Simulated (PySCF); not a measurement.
# One shape, several levels: C3H8MgO (SMILES C[CH2][Mg][O]C)

Aim: a comparison of 4 runs (BLYP/6-31+G*, PBE/cc-pVDZ, PBE0/def2-SVP, BLYP/def2-SVPD) of C3H8MgO. The job is set up through a Python script.

The results are computed with PySCF 2.14.0.

## 1. The structure to begin with

The species is C3H8MgO (13 atoms), meant as a singlet with charge 0. As SMILES, `C[CH2][Mg][O]C`. The shape is that of a PBE0-D4/def2-TZVP optimisation.

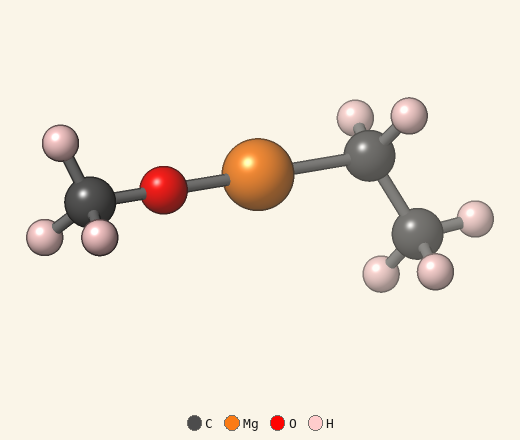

Viewed from a chosen angle; carbon dark grey, magnesium orange, oxygen red, hydrogen pink.

## 2. Energy and forces at BLYP/6-31+G(d) (spherical functions) (run 1)

Contents of geometry.xyz:

```xyz
13

C     -0.023100     2.479600     1.104500
C      0.664700     1.139400     1.371900
Mg     0.203800    -0.426500     0.066200
O     -0.181600    -1.755600    -1.034800
C     -0.483200    -2.787200    -1.892400
H     -1.113300     2.399500     1.153300
H      0.217800     2.875100     0.113100
H      0.267500     3.250200     1.828800
H      1.753500     1.273600     1.358800
H      0.433900     0.802100     2.390000
H      0.070600    -3.704200    -1.641500
H     -1.553400    -3.041700    -1.867500
H     -0.236600    -2.538800    -2.935500
```

Contents of job.py:

```python
import pyscf.grad
from pyscf import gto, dft

system = gto.Mole()
system.atom = 'geometry.xyz'
system.max_memory = 1860
system.basis = '6-31+g*'
system.charge = 0
system.verbose = 4
system.spin = 0
system.build()

myscf = dft.RKS(system, xc='blyp')
myscf.conv_tol = 1e-10
myscf.grids.level = 5
myscf.kernel()
if not myscf.converged:
    myscf = myscf.newton().run(myscf.mo_coeff, myscf.mo_occ)

e_tot = myscf.e_tot
print(f'total energy: {e_tot:.8f} hartree')
grad = myscf.Gradients().kernel()
dip = myscf.dip_moment()
pop, q = myscf.mulliken_pop()
```

Started as:

```sh
$ OMP_NUM_THREADS=1 python job.py
```

The log of the run:

```text
PySCF version 2.14.0

[... 89 lines left out ...]
converged SCF energy = -394.350166780246
total energy: -394.35016678 hartree
[... 12 lines left out ...]
Dipole moment(X, Y, Z, Debye):  0.18738,  0.35370,  0.40189
[... 124 lines left out ...]
charge of   12H =      0.16062
```

It took 64 s on 1 thread of Intel Xeon at 2.70GHz, shared host; peak memory 1.1 GiB.

## 3. Energy and forces at PBE/cc-pVDZ (run 2)

Contents of run.py:

```python
import pyscf.grad
from pyscf import gto, dft

mol = gto.M(
    atom=[
    ('C', (-0.023100, 2.479600, 1.104500)),
    ('C', (0.664700, 1.139400, 1.371900)),
    ('Mg', (0.203800, -0.426500, 0.066200)),
    ('O', (-0.181600, -1.755600, -1.034800)),
    ('C', (-0.483200, -2.787200, -1.892400)),
    ('H', (-1.113300, 2.399500, 1.153300)),
    ('H', (0.217800, 2.875100, 0.113100)),
    ('H', (0.267500, 3.250200, 1.828800)),
    ('H', (1.753500, 1.273600, 1.358800)),
    ('H', (0.433900, 0.802100, 2.390000)),
    ('H', (0.070600, -3.704200, -1.641500)),
    ('H', (-1.553400, -3.041700, -1.867500)),
    ('H', (-0.236600, -2.538800, -2.935500)),
],
    max_memory=1860,
    charge=0,
    spin=0,
    basis='cc-pvdz',
    verbose=4,
)

myscf = dft.RKS(mol, xc='pbe')
myscf.grids.level = 5
myscf.conv_tol = 1e-10
myscf.kernel()
if not myscf.converged:
    myscf = myscf.newton().run(myscf.mo_coeff, myscf.mo_occ)

e_tot = myscf.e_tot
print('E(%s) = %.9f' % ('PBE', e_tot))
grad = myscf.Gradients().kernel()
myscf.analyze()
```

Started as:

```sh
$ OMP_NUM_THREADS=1 python run.py
```

The log of the run:

```text
PySCF version 2.14.0

[... 90 lines left out ...]
converged SCF energy = -394.06835791182
[... 30 lines left out ...]
MO #9   energy= -1.6970021715081   occ= 2
[... 14 lines left out ...]
MO #24  energy= -0.0481727048272327 occ= 0
[... 14 lines left out ...]
MO #39  energy= 0.210762068852019  occ= 0
[... 14 lines left out ...]
MO #54  energy= 0.601990498588496  occ= 0
[... 14 lines left out ...]
MO #69  energy= 1.05227018985224   occ= 0
[... 14 lines left out ...]
MO #84  energy= 1.60089371165807   occ= 0
[... 14 lines left out ...]
MO #99  energy= 2.12078722667364   occ= 0
[... 14 lines left out ...]
MO #114 energy= 3.17299652036139   occ= 0
[... 130 lines left out ...]
Dipole moment(X, Y, Z, Debye):  0.15301,  0.27106,  0.32006
```

Run time: 72 s. Hardware: 1 thread of Intel Xeon at 2.70GHz, shared host; peak memory 1.2 GiB.

Run 3 isn't shown in full; the table further down has it.

## 4. Energy and gradient at BLYP/def2-SVPD (run 4)

Contents of start.xyz:

```xyz
13

C     -0.023100     2.479600     1.104500
C      0.664700     1.139400     1.371900
Mg     0.203800    -0.426500     0.066200
O     -0.181600    -1.755600    -1.034800
C     -0.483200    -2.787200    -1.892400
H     -1.113300     2.399500     1.153300
H      0.217800     2.875100     0.113100
H      0.267500     3.250200     1.828800
H      1.753500     1.273600     1.358800
H      0.433900     0.802100     2.390000
H      0.070600    -3.704200    -1.641500
H     -1.553400    -3.041700    -1.867500
H     -0.236600    -2.538800    -2.935500
```

Contents of input.py:

```python
import pyscf.grad
from pyscf import gto, dft

molecule = gto.M(
    atom='start.xyz',
    charge=0,
    basis='def2-svpd',
    verbose=4,
    max_memory=1860,
)

calc0 = dft.RKS(molecule, xc='blyp')
calc0.grids.level = 5
calc0.conv_tol = 1e-10
calc0.kernel()
if not calc0.converged:
    calc0 = calc0.newton().run(calc0.mo_coeff, calc0.mo_occ)

energy = calc0.e_tot
print('E = %.10f Eh' % energy)
grad = calc0.Gradients().kernel()
calc0.analyze()
```

Started as:

```sh
$ OMP_NUM_THREADS=1 python input.py
```

The log of the run:

```text
PySCF version 2.14.0

[... 109 lines left out ...]
DFT Exchange-Correlation Energy =      -44.270213349016679
[... 22 lines left out ...]
MO #21  energy= -0.202158388664694 occ= 2
[... 20 lines left out ...]
MO #42  energy= 0.148357597753893  occ= 0
[... 20 lines left out ...]
MO #63  energy= 0.343814436825588  occ= 0
[... 20 lines left out ...]
MO #84  energy= 0.491321915003561  occ= 0
[... 20 lines left out ...]
MO #105 energy= 0.917175513112457  occ= 0
[... 20 lines left out ...]
MO #126 energy= 1.60203687221214   occ= 0
[... 20 lines left out ...]
MO #147 energy= 2.27367341547713   occ= 0
[... 20 lines left out ...]
MO #168 energy= 3.46262885437544   occ= 0
[... 184 lines left out ...]
Dipole moment(X, Y, Z, Debye):  0.19869,  0.38228,  0.42943
```

Run time: 1.8 min. Hardware: 1 thread of Intel Xeon at 2.70GHz, shared host; peak memory 2.2 GiB.

## 5. Overview of the runs

```tsv
run	level	energy (Eh)	dipole moment (D)	HOMO energy (eV)	LUMO energy (eV)	wall time
1	BLYP/6-31+G* (spherical functions)	-394.350167	0.57	-5.32	-1.42	64 s
2	PBE/cc-pVDZ	-394.068358	0.45	-5.22	-1.31	72 s
3	PBE0/def2-SVP	-393.901101	0.43	-6.71	-0.62	60 s
4	BLYP/def2-SVPD	-394.164634	0.61	-5.40	-1.36	1.8 min
```

## 6. Summary of results

| quantity | value |
| --- | --- |
| run 4: total energy | -394.16463 Eh |
| run 4: dipole moment | 0.61 D |
| run 4: HOMO energy | -5.40 eV |
| run 4: LUMO energy | -1.36 eV |
| run 4: HOMO–LUMO gap | 4.04 eV |
| run 4: largest force on an atom | 0.506 eV/Å |

**Reading.** The dipole moment (its size) runs from 0.43 D (PBE0/def2-SVP) to 0.61 D (BLYP/def2-SVPD). The two ends differ in method and basis. The HOMO–LUMO gap runs from 3.90 eV (BLYP/6-31+G*) to 6.09 eV (PBE0/def2-SVP). Totals of different functionals can't be ranked against each other. All runs together took 5.1 min, the longest 1.8 min.
